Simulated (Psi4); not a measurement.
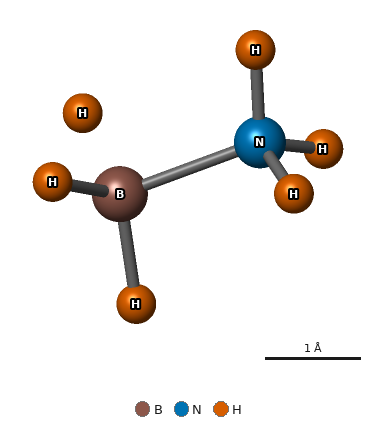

Fig. 1: The structure (ball-and-stick view, seen at a tilt). Sticks are drawn by distance; a stretched bond gets none, so the picture shows separate pieces.

## BNH₆: single-point calculation

BNH₆, computed with CCSD(T)/jun-cc-pVDZ, RHF (Psi4 1.11).

A bond length was changed on purpose from its optimised value.

### Input (run.py)
```python
import psi4

psi4.set_memory('1600 MB')
psi4.set_num_threads(1)
psi4.set_output_file('psi4.out', False)

geom = psi4.geometry("""
0 1
B     -0.66224507     0.14292944    -1.36589026
N      0.08948798    -0.81308301     1.48211598
H     -0.44851705    -1.70749039    -2.69928102
H     -2.81898950     0.89674119    -1.19921642
H      1.14215047     2.12896545    -1.96229161
H     -0.03466703     0.62707727     2.74256330
H      1.88491677    -1.48620346     1.52671352
H     -1.08308708    -2.21412596     2.06566341
units au
symmetry c1
""")

psi4.set_options({
    'basis': 'jun-cc-pVDZ',
    'puream': True,
    'scf_type': 'pk',
    'num_frozen_docc': 2,
})

e_tot, wfn = psi4.energy('ccsd(t)', molecule=geom, return_wfn=True)
print(f'total energy {e_tot:.8f} hartree = {e_tot * 27.211386:.5f} eV')
for k, v in sorted(psi4.core.scalar_variables().items()):
    print(f'{k:45s} {v:18.10f}')
```

Hardware: 1 thread of AMD EPYC (Zen 2), 12 GiB of memory available, shared host.

Command:
```bash
python run.py
```

### The program's output
```
Psi4 1.11 release

   => Loading Basis Set <=

    Name: JUN-CC-PVDZ
    Role: ORBITAL
    Keyword: BASIS

         ---------------------------------------------------------
                                   SCF
                              RHF Reference
                        1 Threads,   1525 MiB Core
         ---------------------------------------------------------

  ==> Geometry <==

    Molecular point group: c1
    Full point group: C1

    Geometry (in Bohr), charge = 0, multiplicity = 1:

       Center              X                  Y                   Z               Mass
    ------------   -----------------  -----------------  -----------------  -----------------
         B           -0.423779757803     0.515792505244    -1.565332369890    11.009305360000
         N            0.327953292197    -0.440219944756     1.282673870110    14.003074004430
         H           -0.210051737803    -1.334627324756    -2.898723129890     1.007825032230
         H           -2.580524187803     1.269604255244    -1.398658529890     1.007825032230
         H            1.380615782197     2.501828515244    -2.161733719890     1.007825032230
         H            0.203798282197     0.999940335244     2.543121190110     1.007825032230
         H            2.123382082197    -1.113340394756     1.327271410110     1.007825032230
         H           -0.844621767803    -1.841262894756     1.866221300110     1.007825032230

  Running in c1 symmetry.

  Rotational constants: A =      2.26267  B =      0.59541  C =      0.58310 [cm^-1]
  Rotational constants: A =  67833.08430  B =  17850.00370  C =  17480.83206 [MHz]
  Nuclear repulsion =   40.192888449802830

  Charge       = 0
  Multiplicity = 1
  Electrons    = 18
  Nalpha       = 9
  Nbeta        = 9

  ==> Algorithm <==

  SCF Algorithm Type is PK.
  DIIS enabled.
  MOM disabled.
  Fractional occupation disabled.
  Guess Type is SAD.
  Energy threshold   = 1.00e-08
  Density threshold  = 1.00e-08
  Integral threshold = 1.00e-12

  ==> Primary Basis <==

  Basis Set: JUN-CC-PVDZ
    Blend: JUN-CC-PVDZ
    Number of shells: 34
    Number of basis functions: 66
    Number of Cartesian functions: 68
    Spherical Harmonics?: true
    Max angular momentum: 2

  ==> Integral Setup <==

  Using in-core PK algorithm.
   Calculation information:
      Number of atoms:                   8
      Number of AO shells:              34
      Number of primitives:             78
      Number of atomic orbitals:        68
      Number of basis functions:        66

      Integral cutoff                 1.00e-12
      Number of threads:                 1

  Performing in-core PK
  Using 4890732 doubles for integral storage.
  We computed 177310 shell quartets total.
  Whereas there are 177310 unique shell quartets.

  ==> DiskJK: Disk-Based J/K Matrices <==

    J tasked:                  Yes
    K tasked:                  Yes
    wK tasked:                  No
    Memory [MiB]:             1144
    Schwarz Cutoff:          1E-12

  Minimum eigenvalue in the overlap matrix is 1.8735871826E-03.
  Reciprocal condition number of the overlap matrix is 2.6988058605E-04.
    Using symmetric orthogonalization.

  ==> Pre-Iterations <==

  SCF Guess: Superposition of Atomic Densities via on-the-fly atomic UHF (no occupation information).

   -------------------------
    Irrep   Nso     Nmo
   -------------------------
     A         66      66
   -------------------------
    Total      66      66
   -------------------------

  ==> Iterations <==

                        Total Energy        Delta E     RMS |[F,P]|

   @RHF iter SAD:   -81.91056531331481   -8.19106e+01   0.00000e+00
   @RHF iter   1:   -82.51743556316484   -6.06870e-01   5.76017e-03 DIIS/ADIIS
   @RHF iter   2:   -82.59716911945576   -7.97336e-02   2.33263e-03 DIIS/ADIIS
   @RHF iter   3:   -82.60883896549167   -1.16698e-02   5.29330e-04 DIIS/ADIIS
   @RHF iter   4:   -82.60984909223509   -1.01013e-03   1.53394e-04 DIIS/ADIIS
   @RHF iter   5:   -82.60991748349363   -6.83913e-05   2.71159e-05 DIIS
   @RHF iter   6:   -82.60992159150025   -4.10801e-06   4.31640e-06 DIIS
   @RHF iter   7:   -82.60992170494153   -1.13441e-07   8.39992e-07 DIIS
   @RHF iter   8:   -82.60992170903742   -4.09590e-09   1.56371e-07 DIIS
   @RHF iter   9:   -82.60992170919691   -1.59488e-10   2.40689e-08 DIIS
   @RHF iter  10:   -82.60992170920048   -3.56692e-12   4.55621e-09 DIIS
  Energy and wave function converged.

  ==> Post-Iterations <==

    Orbital Energies [Eh]
    ---------------------

    Doubly Occupied:

       1A    -15.657576     2A     -7.561975     3A     -1.257901
       4A     -0.733075     5A     -0.733021     6A     -0.710943
       7A     -0.510722     8A     -0.420437     9A     -0.379854

    Virtual:

      10A      0.031304    11A      0.070095    12A      0.071747
      13A      0.092414    14A      0.130983    15A      0.149748
      16A      0.150997    17A      0.190192    18A      0.269473
      19A      0.274129    20A      0.287837    21A      0.310959
      22A      0.317821    23A      0.386165    24A      0.433098
      25A      0.520012    26A      0.549617    27A      0.631613
      28A      0.757730    29A      0.770759    30A      0.826703
      31A      0.859359    32A      0.869179    33A      0.953403
      34A      0.954772    35A      0.961825    36A      1.015786
      37A      1.016160    38A      1.066109    39A      1.121920
      40A      1.393596    41A      1.416978    42A      1.451062
      43A      1.548420    44A      1.554482    45A      1.626597
      46A      1.668495    47A      1.817085    48A      1.883157
      49A      1.945595    50A      1.963826    51A      2.031682
      52A      2.057855    53A      2.182839    54A      2.187982
      55A      2.203754    56A      2.297323    57A      2.335675
      58A      2.417585    59A      2.561077    60A      2.577728
      61A      2.629818    62A      2.759109    63A      2.768627
      64A      2.995293    65A      3.252443    66A      3.259757

    Final Occupation by Irrep:
              A
    DOCC [     9 ]
    NA   [     9 ]
    NB   [     9 ]

  @RHF Final Energy:   -82.60992170920048

   => Energetics <=

    Nuclear Repulsion Energy =             40.1928884498028296
    One-Electron Energy =                -189.6746102180595699
    Two-Electron Energy =                  66.8718000590562553
    Total Energy =                        -82.6099217092004778

Computation Completed

Properties will be evaluated at   0.000000,   0.000000,   0.000000 [a0]

Properties computed using the SCF density matrix

 Multipole Moments:

 ------------------------------------------------------------------------------------
     Multipole            Electronic (a.u.)      Nuclear  (a.u.)        Total (a.u.)
 ------------------------------------------------------------------------------------

 L = 1.  Multiply by 2.5417464519 to convert [e a0] to [Debye]
 Dipole X            :          0.1132216            0.2493727            0.3625943
 Dipole Y            :         -0.8530011           -0.0204346           -0.8734357
 Dipole Z            :          1.6599383            0.4295538            2.0894920
 Magnitude           :                                                    2.2935434

 ------------------------------------------------------------------------------------

	total time  =          2 seconds =       0.03 minutes
 MINTS: Wrapper to libmints.

   Calculation information:
      Number of threads:                 1
      Number of atoms:                   8
      Number of AO shells:              34
      Number of SO shells:              34
      Number of primitives:             78
      Number of atomic orbitals:        68
      Number of basis functions:        66

      Number of irreps:                  1
      Integral cutoff                 1.00e-12
      Number of functions per irrep: [  66 ]

 OEINTS: Overlap, kinetic, potential, dipole, and quadrupole integrals
         stored in file 35.

      Computing two-electron integrals...done
      Computed 2419512 non-zero two-electron integrals.
        Stored in file 33.

	Wfn Parameters:
	--------------------
	Wavefunction         = CCSD_T
	Number of irreps     = 1
	Number of MOs        = 66
	Number of active MOs = 64
	AO-Basis             = NONE
	Semicanonical        = false
	Reference            = RHF
	Print Level          = 1

	IRREP	# MOs	# FZDC	# DOCC	# SOCC	# VIRT	# FZVR
	-----	-----	------	------	------	------	------
	 A	   66	    2	    7	    0	    57	    0
	Transforming integrals...
	IWL integrals will be deleted.
	(OO|OO)...
	Presorting SO-basis two-electron integrals.
	Sorting File: SO Ints (nn|nn) nbuckets = 1
	Constructing frozen core operators
	Starting first half-transformation.
	Sorting half-transformed integrals.
	First half integral transformation complete.
	Starting second half-transformation.
	Two-electron integral transformation complete.
	(OO|OV)...
	Starting second half-transformation.
	Two-electron integral transformation complete.
	(OO|VV)...
	Starting second half-transformation.
	Two-electron integral transformation complete.
	(OV|OO)...
	Starting first half-transformation.
	Sorting half-transformed integrals.
	First half integral transformation complete.
	Starting second half-transformation.
	Two-electron integral transformation complete.
	(OV|OV)...
	Starting second half-transformation.
	Two-electron integral transformation complete.
	(OV|VV)...
	Starting second half-transformation.
	Two-electron integral transformation complete.
	(VV|OO)...
	Starting first half-transformation.
	Sorting half-transformed integrals.
	First half integral transformation complete.
	Starting second half-transformation.
	Two-electron integral transformation complete.
	(VV|OV)...
	Starting second half-transformation.
	Two-electron integral transformation complete.
	(VV|VV)...
	Starting second half-transformation.
	Two-electron integral transformation complete.
	Frozen core energy     =    -81.56945287732923

	Size of irrep 0 of <ab|cd> integrals:     10.556 (MW) /     84.448 (MB)
	Total:                                    10.556 (MW) /     84.448 (MB)

	Size of irrep 0 of <ia|bc> integrals:      1.296 (MW) /     10.371 (MB)
	Total:                                     1.296 (MW) /     10.371 (MB)

	Size of irrep 0 of tijab amplitudes:       0.159 (MW) /      1.274 (MB)
	Total:                                     0.159 (MW) /      1.274 (MB)

	Nuclear Rep. energy          =     40.19288844980283
	SCF energy                   =    -82.60992170920048
	One-electron energy          =    -72.97480720060837
	Two-electron energy          =     31.74144991893414
	Reference energy             =    -82.60992170920062

	total time  =          2 seconds =       0.03 minutes
            **************************
            *                        *
            *        CCENERGY        *
            *                        *
            **************************

    Nuclear Rep. energy (wfn)     =   40.192888449802830
    SCF energy          (wfn)     =  -82.609921709200478
    Reference energy    (file100) =  -82.609921709200620

    Input parameters:
    -----------------
    Wave function   =     CCSD_T
    Reference wfn   =     RHF
    Brueckner       =     No
    Memory (Mbytes) =     1600.0
    Maxiter         =     50
    R_Convergence   =     1.0e-07
    E_Convergence   =     1.0e-06
    Restart         =     Yes
    DIIS            =     Yes
    AO Basis        =     NONE
    ABCD            =     NEW
    Cache Level     =     2
    Cache Type      =     LOW
    Print Level     =     1
    Num. of threads =     1
    # Amps to Print =     10
    Print MP2 Amps? =     No
    Analyze T2 Amps =     No
    Print Pair Ener =     No
    Local CC        =     No
    SCS-MP2         =     False
    SCSN-MP2        =     False
    SCS-CCSD        =     False

MP2 correlation energy -0.2996521981866297
                Solving CC Amplitude Equations
                ------------------------------
  Iter             Energy              RMS        T1Diag      D1Diag    New D1Diag    D2Diag
  ----     ---------------------    ---------   ----------  ----------  ----------   --------
     0        -0.299652198186630    0.000e+00    0.000000    0.000000    0.000000    0.118913
     1        -0.325625077527044    5.453e-02    0.005968    0.013033    0.013033    0.140330
     2        -0.336127994189309    1.802e-02    0.007571    0.016630    0.016630    0.150762
     3        -0.336791734450507    4.322e-03    0.008241    0.018437    0.018437    0.152662
     4        -0.336829612138848    1.358e-03    0.008400    0.019014    0.019014    0.153145
     5        -0.336844234966879    3.562e-04    0.008446    0.019199    0.019199    0.153214
     6        -0.336842303944545    1.158e-04    0.008460    0.019259    0.019259    0.153218
     7        -0.336841656945756    3.407e-05    0.008462    0.019272    0.019272    0.153218
     8        -0.336841909476566    1.203e-05    0.008463    0.019275    0.019275    0.153219
     9        -0.336841755821521    3.850e-06    0.008463    0.019275    0.019275    0.153219
    10        -0.336841714190616    1.424e-06    0.008463    0.019275    0.019275    0.153219
    11        -0.336841748749339    4.427e-07    0.008463    0.019275    0.019275    0.153219
    12        -0.336841762107270    1.559e-07    0.008463    0.019275    0.019275    0.153219
    13        -0.336841766401109    4.555e-08    0.008463    0.019275    0.019275    0.153219

    Iterations converged.

    Largest TIA Amplitudes:
              6  10         0.0099791014
              4  12        -0.0096845510
              6   8        -0.0084386085
              5  11         0.0079662018
              6  16         0.0073325566
              4   4         0.0049640440
              3  13         0.0047269602
              6  18        -0.0045998831
              4  33         0.0044338560
              1  43         0.0043089149

    Largest TIjAb Amplitudes:
      6   6  10  10        -0.0322161007
      5   5  15  15        -0.0314744464
      6   6  16  16        -0.0268801913
      6   6   8  10         0.0248626538
      6   6  10   8         0.0248626538
      6   6  18  18        -0.0243986069
      6   6   8   8        -0.0241408117
      5   5  11  11        -0.0229017806
      1   1   9   9        -0.0223214191
      4   4  12  12        -0.0218557587

    SCF energy       (wfn)                    =  -82.609921709200478
    Reference energy (file100)                =  -82.609921709200620

    Opposite-spin MP2 correlation energy      =   -0.238861372920358
    Same-spin MP2 correlation energy          =   -0.060790825266271
    Singles MP2 correlation energy            =   -0.000000000000000
    MP2 correlation energy                    =   -0.299652198186630
      * MP2 total energy                      =  -82.909573907387255

    Opposite-spin CCSD correlation energy     =   -0.279578339118776
    Same-spin CCSD correlation energy         =   -0.057263427282332
    Singles CCSD correlation energy           =    0.000000000000000
    CCSD correlation energy                   =   -0.336841766401109
      * CCSD total energy                     =  -82.946763475601728

            **************************
            *                        *
            *        CCTRIPLES       *
            *                        *
            **************************

    Wave function   =    CCSD_T
    Reference wfn   =      RHF

    Nuclear Rep. energy (wfn)                =   40.192888449802830
    SCF energy          (wfn)                =  -82.609921709200478
    Reference energy    (file100)            =  -82.609921709200620
    CCSD energy         (file100)            =   -0.336841766401109
    Total CCSD energy   (file100)            =  -82.946763475601728

    Number of ijk index combinations:               84
    Approx. words needed per explicit thread:          740772
    Number of threads for explicit ijk threading:    1

    MKL num_threads set to 1 for explicit threading.

    (T) energy                                =   -0.007728271980304
      * CCSD(T) total energy                  =  -82.954491747582026
```

### Standard output
```
total energy -82.95449175 hartree = -2257.30670 eV
(T) CORRECTION ENERGY                              -0.0077282720
CC D1 DIAGNOSTIC                                    0.0192752080
CC D2 DIAGNOSTIC                                    0.1532186832
CC NEW D1 DIAGNOSTIC                                0.0192752080
CC T1 DIAGNOSTIC                                    0.0084631763
CCSD CORRELATION ENERGY                            -0.3368417664
CCSD DOUBLES ENERGY                                -0.3368417664
CCSD ITERATIONS                                    13.0000000000
CCSD OPPOSITE-SPIN CORRELATION ENERGY              -0.2795783391
CCSD SAME-SPIN CORRELATION ENERGY                  -0.0572634273
CCSD SINGLES ENERGY                                 0.0000000000
CCSD TOTAL ENERGY                                 -82.9467634756
CCSD(T) CORRELATION ENERGY                         -0.3445700384
CCSD(T) TOTAL ENERGY                              -82.9544917476
CURRENT CORRELATION ENERGY                         -0.3445700384
CURRENT ENERGY                                    -82.9544917476
CURRENT REFERENCE ENERGY                          -82.6099217092
DD SOLVATION ENERGY                                 0.0000000000
HF KINETIC ENERGY                                  82.3078729326
HF POTENTIAL ENERGY                              -164.9177946418
HF TOTAL ENERGY                                   -82.6099217092
HF VIRIAL RATIO                                     2.0036697434
MP2 CORRELATION ENERGY                             -0.2996521982
MP2 DOUBLES ENERGY                                 -0.2996521982
MP2 OPPOSITE-SPIN CORRELATION ENERGY               -0.2388613729
MP2 SAME-SPIN CORRELATION ENERGY                   -0.0607908253
MP2 SINGLES ENERGY                                 -0.0000000000
MP2 TOTAL ENERGY                                  -82.9095739074
NUCLEAR REPULSION ENERGY                           40.1928884498
ONE-ELECTRON ENERGY                              -189.6746102181
PCM POLARIZATION ENERGY                             0.0000000000
PE ENERGY                                           0.0000000000
SCF ITERATION ENERGY                              -82.6099217092
SCF ITERATIONS                                     10.0000000000
SCF TOTAL ENERGY                                  -82.6099217092
TWO-ELECTRON ENERGY                                66.8718000591
```

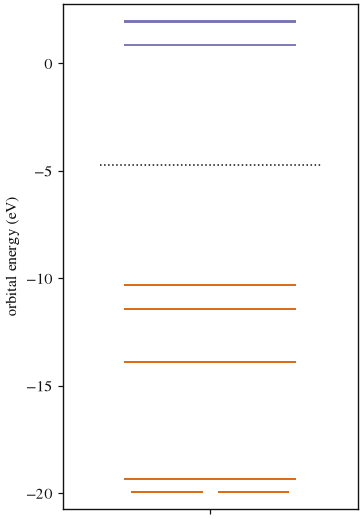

Fig. 2: Orbital energies near the frontier (SCF reference); the dotted line parts filled from empty levels, and levels within 0.02 eV of each other stand side by side. Highest filled −10.34 eV, lowest empty 0.85 eV, 11.19 eV apart.

### Summary

- outcome: converged
- total energy: −82.954492 hartree
- SCF energy: −82.609922 hartree
- MP2 energy: −82.909574 hartree
- CCSD energy: −82.946763 hartree
- correlation energy: −0.344570 hartree
- (T) correction: −0.007728 hartree
- basis functions: 66
- T1 diagnostic: 0.008
- HOMO of the SCF reference: −10.34 eV
- LUMO of the SCF reference: 0.85 eV
- wall time: 12 s
- peak memory: 0.37 GiB
